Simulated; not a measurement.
# BO: which structure is lowest, part 4 of 4

Which of 2 starting structures gives the lowest energy for BO? Each is relaxed alike.

DFT PBE, scalar-relativistic, plane waves, PAW. The steps go on from the part before.

### Step 8. Second relaxation, mesh chosen anew (candidate B)

input.yaml reads:

```yaml
crystal:
  lattice:
    - [2.5273005886, 0.0, 0.0]
    - [-1.2636502943, 2.1887065127, 0.0]
    - [0.0, 0.0, 7.2895878262]
  atoms:
    - { symbol: B, position: [0.3333333333, 0.6666666667, 0.25] }
    - { symbol: B, position: [0.6666666667, 0.3333333333, 0.75] }
    - { symbol: O, position: [0.3333333333, 0.6666666667, 0.75] }
    - { symbol: O, position: [0.6666666667, 0.3333333333, 0.25] }
basis:
  ecutwfc: 420
kpoints:
  mp_grid: { grid: [24, 24, 6] }
hamiltonian:
  xc: pbe
scf:
  occupations: { method: gaussian, width: 0.1 }
output:
  forces: true
  stress: true
  eigenvalues: true
relax:
  adjacent_minimum: "off"
  f_tol: 0.01
  max_steps: 80
  cell: { stress_tol: 0.05 }
```

The run is started by

```
$ dft run input.yaml --threads 1 --pin off --max-ram 2560MiB --backend cpu --events-out ev --progress --plain --runs-dir out
```

The program printed (excerpt; [...] marks lines left out):

```text
Warning: RAYON_NUM_THREADS=1 ignored (pool sized by the plan → 1); use --threads N
[...]
Pseudopotentials: kind: paw
Pseudopotential: B, paw, valence charge 3, recommended cutoff 420 eV (normal), B.paw
Pseudopotential: O, paw, valence charge 6, recommended cutoff 420 eV (normal), O.paw
Functional definition: PBE
[...]
Crystal: 4 atoms, lattice volume = 40.322 Å³
[...]
  cell:  # Å, volume = 40.3225 Å³
    - [2.527300588584432, 0.0, 0.0]
    - [-1.263650294292216, 2.188706512713482, 0.0]
    - [0.0, 0.0, 7.2895878262]
  atoms:
    - { symbol: B, position: [0.3333333333333333, 0.6666666666666666, 0.25] }
    - { symbol: B, position: [0.6666666666666666, 0.3333333333333333, 0.7500000000000001] }
    - { symbol: O, position: [0.3333333333333333, 0.6666666666666666, 0.7500000000000001] }
    - { symbol: O, position: [0.6666666666666666, 0.3333333333333333, 0.25] }
```

Wall time 28 s (1 thread of Intel Xeon Platinum 8259CL at 2.50GHz (Skylake/Cascade Lake), shared host); peak memory 0.43 GiB.

Step by step:

```
step  energy from step 1 (eV/cell)  largest force component (eV/Å)  pressure (GPa)  volume (Å³)
   1                        0.0000                          0.0000           -0.01        40.32
   2                        0.0000                          0.0000           -0.01        40.32
```

Step 1 is the start. Step 2 repeats the geometry before it on a plane-wave basis chosen anew for that cell, so its energy need not be comparable with the rows above.

|  | before | after | change |
| --- | --- | --- | --- |
| a (Å) | 2.527 | 2.527 | 0.0 % |
| b (Å) | 2.527 | 2.527 | 0.0 % |
| c (Å) | 7.290 | 7.290 | 0.0 % |
| volume (Å³/atom) | 10.08 | 10.08 | 0.0 % |
| shortest distance (Å) | 1.459 | 1.459 | 0.0 % |
| space group (0.01 Å) | P6_3/mmc | P6_3/mmc | same |

Forces and stress were held to the start's 24 operations: a distortion of lower symmetry was not tested.

### Step 9. Changed: xc_grid 1

Changes to input.yaml since step 8:

```diff
@@ -12,2 +12,3 @@
   ecutwfc: 420
+  xc_grid: 1
 kpoints:
@@ -20,8 +21,3 @@
   forces: true
+  eigenvalues: true
   stress: true
-  eigenvalues: true
-relax:
-  adjacent_minimum: "off"
-  f_tol: 0.01
-  max_steps: 80
-  cell: { stress_tol: 0.05 }
```

The run is started by

```
$ dft run input.yaml --threads 1 --pin off --max-ram 2560MiB --backend cpu --events-out ev --progress --plain --runs-dir out
```

The program printed (excerpt; [...] marks lines left out):

```text
Warning: RAYON_NUM_THREADS=1 ignored (pool sized by the plan → 1); use --threads N
[...]
[... 4 set-up lines as earlier in the session ...]
[...]
Crystal: 4 atoms, lattice volume = 40.322 Å³
Basis set: ecut = 420 eV, 799 PW (Γ)
[...]
  atom   3  O      0.00000000     0.00000000     0.00000000
  atom   4  O     -0.00000000    -0.00000000    -0.00000000
[...]
--- Stress (GPa, compression-positive) ---
       -0.030573       0.000000      -0.000000
        0.000000      -0.030573      -0.000000
       -0.000000      -0.000000       0.034782
  P = ⅓ Tr σ = -0.0088 GPa (-0.088 kbar)
--- Band table (eV; the first three rows and the last of 244) ---
  k-point 0: bands = ["-19.3632", "-19.3097", "-3.7884", "-2.9687", "-1.9950", "-1.9950", "-1.9874", "-1.9874", "6.2930", "9.5472", "9.7447", "12.8220", "13.5947"]
[...]
```

Wall time 7.3 s (1 thread of Intel Xeon Platinum 8259CL at 2.50GHz (Skylake/Cascade Lake), shared host); peak memory 0.43 GiB.

```tsv
run	ending	energy change	pressure (GPa)	gap (eV)	force (eV/Å)	cycles	time
step 8	converged	0	0.0	0.00	0.00	-	28 s
variant	converged	0.0 meV/atom	0.0	0.00	0.00	6	7.3 s
```

Changing the numerical grids leaves the energy as it was (0.0 meV/atom).

### Step 10. Results

The summary covers parts 1 to 4.

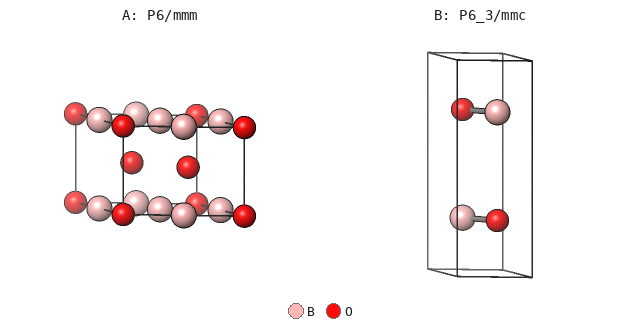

The relaxed structures, one cell each, at one scale.

Formation energies count from the elements, computed with the same settings in runs not shown here.

Rows marked E are candidates relaxed earlier by the same steps.

```
candidate                                  start  space group at the end  atoms  volume (Å³/atom)  energy above the lowest (meV/atom)  gap on the mesh (eV)  formation energy (eV/atom)
        B  hexagonal BN type (P6_3/mmc, No. 194)                P6_3/mmc      4             10.08                                 0.0                  0.00                      -0.332
       E2       FeSi (B20) type (P2_13, No. 198)                   P2_13      8             11.86                               407.6                  0.00                      +0.076
        A            CoSn type (P6/mmm, No. 191)                  P6/mmm      6              7.20                              1133.6                  0.00                      +0.802
       E1       NaTl (B32) type (Fd-3m, No. 227)                   Fd-3m      4              7.50                              2252.0                  0.00                      +1.920
```

In words: B (P6_3/mmc) is lowest, 408 meV/atom under E2. The ranking holds among these candidates alone. With -0.33 eV/atom the lowest lies under the elements, which doesn't yet make it stable against other compounds of them. Spin polarisation is off in the runs that give these values; a magnetic solution could lie lower. Where a structure here is layered, its layers are held mostly by dispersion, which this level lacks, so their spacing and the stiffness across them are unreliable there.
